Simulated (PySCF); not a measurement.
C$_{3}$H$_{3}$FO$_{2}$: NMR shielding calculation

System: C$_{3}$H$_{3}$FO$_{2}$.
Method: GIAO PBE0/pcSseg-1 NMR shielding, non-relativistic, gas phase (PySCF 2.14.0).

The geometry comes from this level: GFN2-xTB. It belongs to a series of runs on one base structure; here: PBE0/pcSseg-1; damp 0.1. Figures and captions count atoms from 1; the log counts them from 0 in places.

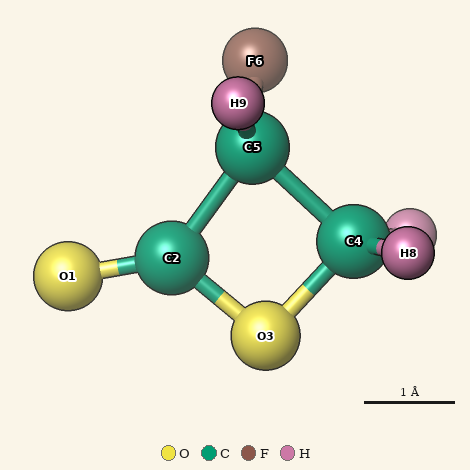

Figure 1. The input geometry (ball-and-stick view, seen on its broad side; atoms are numbered from 1 in the order of the input).

Input file:
```
{"job": {"kind": "nmr", "xc": "PBE0", "basis": "pcSseg-1", "pop": false, "scf": {"damp": 0.1}}, "charge": 0, "multiplicity": 1}
O      2.307364    -0.243606    -0.463281
C      1.138605    -0.266982    -0.290340
O      0.253261    -1.283416    -0.422502
C     -0.859511    -0.494274     0.035908
C      0.045233     0.745222     0.107191
F      0.153222     1.336434     1.327894
H     -1.214966    -0.841998     1.006375
H     -1.667315    -0.474974    -0.694617
H     -0.142332     1.529587    -0.631809
```

The first line tells a small driver script what to run in PySCF; the rest is the geometry in Å.

Run on 1 CPU thread, shared host.

Run as:
```bash
OMP_NUM_THREADS=1 python <driver script> task.json out
```

What the program printed:
```
damping 0.10 in the first 6 cycles
final grid: 83760 points
cycle   1  E = -365.7918509622  dE =  1.183e+00  |g| = 9.765e-01  |ddm| = 2.704e+00
cycle   2  E = -365.4965515531  dE =  2.953e-01  |g| = 1.616e+00  |ddm| = 1.670e+00
cycle   3  E = -365.1201404394  dE =  3.764e-01  |g| = 2.218e+00  |ddm| = 2.188e+00
cycle   4  E = -362.9143504892  dE =  2.206e+00  |g| = 3.727e+00  |ddm| = 4.626e+00
cycle   5  E = -361.5531164523  dE =  1.361e+00  |g| = 4.917e+00  |ddm| = 6.424e+00
cycle   6  E = -344.6014618838  dE =  1.695e+01  |g| = 8.348e+00  |ddm| = 8.915e+00
cycle   7  E = -241.9942974546  dE =  1.026e+02  |g| = 1.978e+01  |ddm| = 1.922e+01
cycle   8  E = -352.1708910806  dE = -1.102e+02  |g| = 7.129e+00  |ddm| = 2.554e+01
cycle   9  E = -365.1677323898  dE = -1.300e+01  |g| = 1.931e+00  |ddm| = 2.177e+01
cycle  10  E = -364.7786829495  dE =  3.890e-01  |g| = 2.505e+00  |ddm| = 3.069e+00
cycle  11  E = -365.9408970558  dE = -1.162e+00  |g| = 3.291e-01  |ddm| = 2.033e+00
cycle  12  E = -365.9528433170  dE = -1.195e-02  |g| = 2.376e-01  |ddm| = 3.442e-01
cycle  13  E = -365.9621590327  dE = -9.316e-03  |g| = 6.858e-02  |ddm| = 1.581e-01
cycle  14  E = -365.9629113831  dE = -7.524e-04  |g| = 1.671e-02  |ddm| = 4.870e-02
cycle  15  E = -365.9629671278  dE = -5.574e-05  |g| = 3.841e-03  |ddm| = 1.461e-02
cycle  16  E = -365.9629695293  dE = -2.402e-06  |g| = 1.274e-03  |ddm| = 2.965e-03
cycle  17  E = -365.9629698470  dE = -3.177e-07  |g| = 3.643e-04  |ddm| = 1.088e-03
cycle  18  E = -365.9629698786  dE = -3.163e-08  |g| = 6.609e-05  |ddm| = 3.560e-04
cycle  19  E = -365.9629698795  dE = -8.719e-10  |g| = 3.338e-05  |ddm| = 9.637e-05
cycle  20  E = -365.9629698798  dE = -2.449e-10  |g| = 6.083e-06  |ddm| = 2.836e-05
converged SCF energy = -365.9629698798

GIAO shielding tensors (ppm)
atom      isotropic    diamagn.    paramagn.     s11        s22        s33       span
  0 O     -105.641     397.557    -503.198   -332.947   -206.529    222.553    555.500
  1 C       17.527     251.774    -234.247    -87.647     60.638     79.590    167.238
  2 O       67.676     399.434    -331.758   -153.325    108.059    248.293    401.618
  3 C      118.379     248.470    -130.091     93.242    112.327    149.568     56.326
  4 C       87.554     246.805    -159.251     50.005     97.892    114.767     64.762
  5 F      382.699     470.147     -87.448    358.682    372.832    416.583     57.901
  6 H       27.256      28.713      -1.457     25.384     25.817     30.567      5.184
  7 H       27.304      28.837      -1.534     24.976     25.938     30.998      6.022
  8 H       25.873      28.839      -2.966     23.084     25.998     28.537      5.453
```

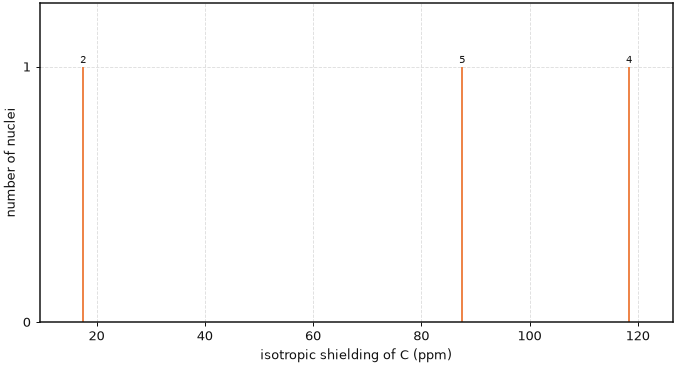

Figure 2. Isotropic shieldings of the carbon nuclei in this fixed geometry, labelled by atom number; shielding grows to the right, so chemical shift grows to the left. The least shielded is C2 (17.5 ppm), the most shielded C4 (118.4 ppm).

Results in brief:

- outcome: converged
- total energy: −365.962970 hartree
- HOMO: −8.48 eV
- LUMO: −0.66 eV
- dipole moment: 3.82 D
- isotropic shielding, O: −105.6 to 67.7 ppm
- isotropic shielding, C: 17.5 to 118.4 ppm
- isotropic shielding, F: 382.7 ppm
- isotropic shielding, H: 25.9 to 27.3 ppm
- wall time: 7.7 s
- peak memory: 0.55 GiB

Settings chosen away from the usual ones: PBE0/pcSseg-1; damp 0.1.

Hardware used: one thread of Arm Neoverse V2. The machine was shared with other jobs.
